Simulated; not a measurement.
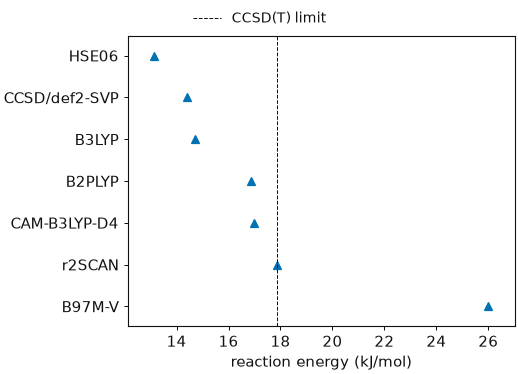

Electronic reaction energy of GeSiH₄F₂ (F[SiH](F)[GeH3]) + AlH₃ ([AlH3]) → AlSiH₃F₂ (F[SiH](F)[AlH2]) + GeH₄ ([GeH4]) (SMILES in brackets) at several levels (functionals in def2-TZVPP unless a basis is named), isolated molecules at PBE0-D4 triple-zeta geometries, minima by their frequencies, no zero-point or thermal terms. The line is frozen-core CCSD(T) at the basis limit (MP2 extrapolated from triple and quadruple zeta, plus CCSD(T) less MP2 in a smaller set). B2PLYP holds a correlation term that converges slowly with the basis, so part of the distance to the limit is basis error. No dispersion term is added to HSE06, B3LYP, B2PLYP and r2SCAN. The distance of CCSD/def2-SVP to the limit includes basis error.

**What do zero-point energy and temperature add?**

Zero-point change 2.7 kJ/mol; at 298.15 K and 1 bar the CCSD(T) limit plus thermal terms gives an enthalpy of reaction of 20.5 and a free energy of 18.3 kJ/mol (harmonic PBE0-D4 modes, ideal gas).

**Give the values.**

```tsv
level	kJ/mol	less CCSD(T) limit
HSE06	13.1	−4.7
CCSD/def2-SVP	14.4	−3.4
B3LYP	14.7	−3.1
B2PLYP	16.9	−1.0
CAM-B3LYP-D4	17.0	−0.9
r2SCAN	17.9	0.0
B97M-V	26.0	8.2
CCSD(T) limit	17.8	0.0
```

Known limits of this run: no scalar relativity up to krypton; outer-core shells are correlated without core-valence functions, which makes the correlated values less sure.
